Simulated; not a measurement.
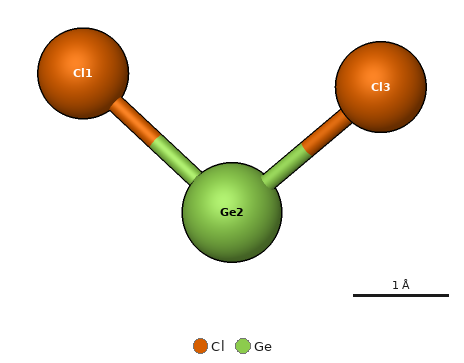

Figure 1. The structure as given in the input (ball-and-stick view, seen at a tilt; atoms are numbered from 1 in the order of the input). Sticks mark near contacts.

## GeCl₂: energy and gradient calculation

- system: GeCl₂, SMILES Cl[Ge]Cl
- method: CCSDTQ/ANO-RCC-MB, RHF

The geometry comes from this level: PBE0-D4/def2-TZVP.

**Input**
```yaml
crystal:
  periodic: [false, false, false]
  atoms:
    - {symbol: Cl, position_ang: [-0.065420, -1.681680, 0.422740]}
    - {symbol: Ge, position_ang: [-0.421210, 0.067170, -0.832020]}
    - {symbol: Cl, position_ang: [0.486630, 1.614500, 0.409270]}
basis:
  gaussian:
    orbitals: ANO-RCC-MB.json
hamiltonian:
  pseudopotentials: {relativity: none}
correlation:
  method: ccsdtq
  electrons: all
accuracy: high
output: {forces: true}
```

Machine: 1 thread of Intel Xeon (Sapphire Rapids), 16 GiB of memory available, shared host.

Launched with:
```bash
dft run in.yaml --threads 1 --pin off --max-ram 3480MiB --events-out events.jsonl --progress --plain --runs-dir runs
```

**What the program printed**
```
Functional definition: HF
  name "HF"
  exchange = exact_x
  correlation = 0
776 factors; integrals over basis functions are off by at most 3.0e-9 eV
mean field evaluation 1: about -81096.9533 eV, gradient 1.2e1 eV
mean field evaluation 2: about -81097.0127 eV, gradient 1.2e1 eV
mean field evaluation 4: about -81098.1111 eV, gradient 5.7e-1 eV
mean field evaluation 8: about -81098.1141 eV, gradient 1.4e-5 eV
mean field evaluation 16: about -81098.0427 eV, gradient 5.6e-1 eV
mean field -81098.11413665 eV, -2980.3007242456 hartree, gradient 1.0e-8 eV, S^2 0.000000; 0 other end points of the search recorded, 0 dependent functions left out
reference -81098.11413665 eV, -2980.3007242456 hartree; 33, 33 occupied and 3, 3 virtual orbitals, 776 factors
WARN: the results are in doubt because the basis set is contracted for relativity, which is off
Error: the run needs more than the 3.39 GiB of memory given, because the steps of its equations don't fit beside its arrays
```

**What the run reported**

- outcome: refused by the program

The program refused the input: “the run needs more than the 3.39 GiB of memory given, because the steps of its equations don't fit beside its arrays”

Timing: the run behind this (3 atoms in its input) lasted 73 s of wall time on one thread of Intel Xeon Platinum 8488C (Sapphire Rapids). The machine was shared with other jobs. The program was a development build.
